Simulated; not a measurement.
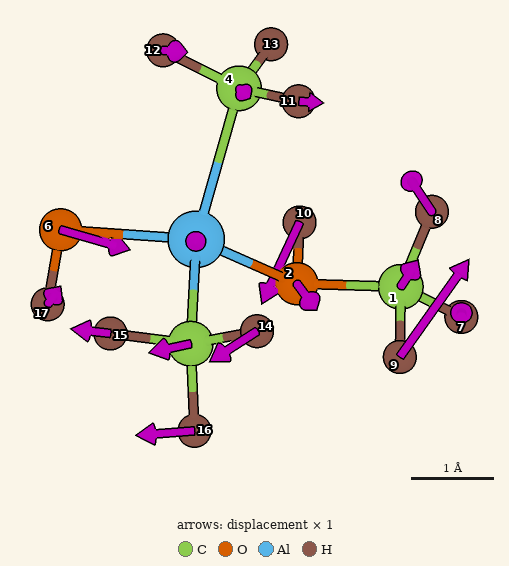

This is a relaxation of C3H11AlO2 (coarse preliminary run). The starting structure is drawn; purple arrows show the displacements, at their true length. The two geometries are superimposed by the best rigid fit.

Style: ball-and-stick. Shown at a tilt.

The start comes from a force field.

The calculation used RKS PBE-D4/def2-SVP. Set-up: force threshold 0.03 eV/Å; at most 200 steps.

**Describe the change and its energy.**

The energy falls by 1.461 eV in 20 geometry steps. The largest force component goes from 6 to 0.0082 eV/Å. The largest move after the best rigid fit is that of an H atom, 1.50 Å. By element the largest moves are H 1.50 Å, O 1.01 Å, C 0.57 Å, Al 0.34 Å. Among the contacts that change: Al–O 1.864 → 2.027 Å, C–H 0.990 → 1.111 Å, C–H 1.164 → 1.106 Å, Al–O 1.852 → 1.803 Å. Among the angles between lasting bonds that change: O–Al–O 107.6° → 79.2°, Al–O–H 105.3° → 82.9°, Al–O–H 104.6° → 123.3°. Among other motions, groups turn about Al–O by about 65°.

Time and hardware: the run behind this (17 atoms in its input) took 36 s of wall time on 4 threads of Arm Neoverse V2. Launch command: `dft run in.yaml --threads 4 --pin off --events-out ev --progress --plain --max-ram 11315MiB`. The host was shared, so the time is rough. The program was a development build.
